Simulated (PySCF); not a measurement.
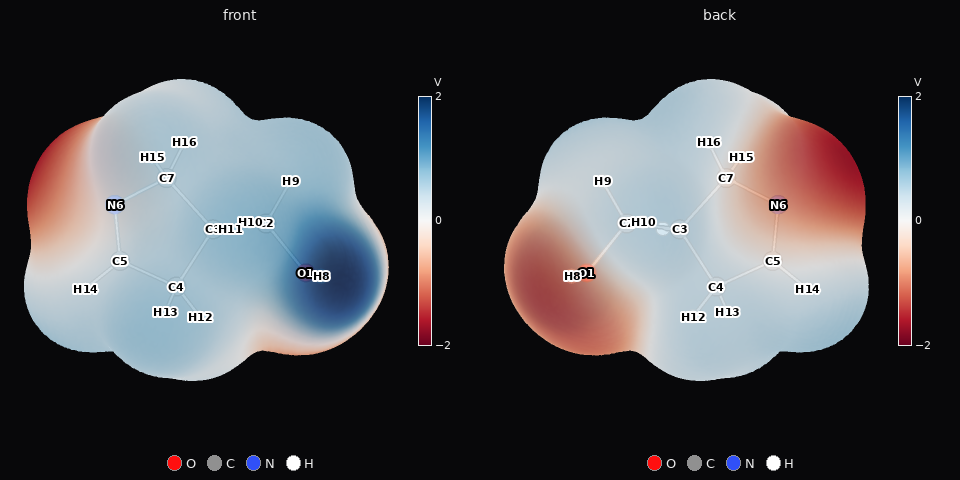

The picture shows: C$_{5}$H$_{9}$NO. The molecular electrostatic potential painted on the density surface at 0.001 e/bohr³, seen from the front and from behind; the colour scale runs from red (negative) to blue (positive).

Geometry: GFN2-xTB.

All numbers below come from PBE0/def2-SVPD, SCF density, gas phase in PySCF.

```yaml
atoms:
  - { symbol: O, position_ang: [1.9316, -1.3879, -0.6594] }
  - { symbol: C, position_ang: [1.4700, -0.0892, -0.3752] }
  - { symbol: C, position_ang: [0.2185, -0.0807, 0.5093] }
  - { symbol: C, position_ang: [-0.9311, -0.8521, -0.1596] }
  - { symbol: C, position_ang: [-1.8577, 0.2606, -0.5555] }
  - { symbol: N, position_ang: [-1.5636, 1.4090, -0.1359] }
  - { symbol: C, position_ang: [-0.3526, 1.3557, 0.6448] }
  - { symbol: H, position_ang: [2.1378, -1.8335, 0.1699] }
  - { symbol: H, position_ang: [2.2612, 0.5078, 0.1028] }
  - { symbol: H, position_ang: [1.2398, 0.3571, -1.3460] }
  - { symbol: H, position_ang: [0.4704, -0.4981, 1.4878] }
  - { symbol: H, position_ang: [-0.5905, -1.4297, -1.0197] }
  - { symbol: H, position_ang: [-1.4394, -1.5328, 0.5270] }
  - { symbol: H, position_ang: [-2.7388, 0.0987, -1.1555] }
  - { symbol: H, position_ang: [-0.6032, 1.6089, 1.6782] }
  - { symbol: H, position_ang: [0.3401, 2.1151, 0.2754] }
```

Question: Where is the surface potential most negative and most positive?

Answer: The most negative region (about −1.7 V, or −39 kcal/mol for a unit charge) lies over N6, the most positive (about +1.9 V, or +44 kcal/mol for a unit charge) over H8. N6 is a likely acceptor of a hydrogen bond.

Question: How polar is the molecule by this calculation?

Answer: Its dipole moment is 2.32 D.

Run time: the TDDFT PBE0/def2-SVPD run behind this (16 atoms in its input) took 37 s of wall time on one thread (processor not recorded).
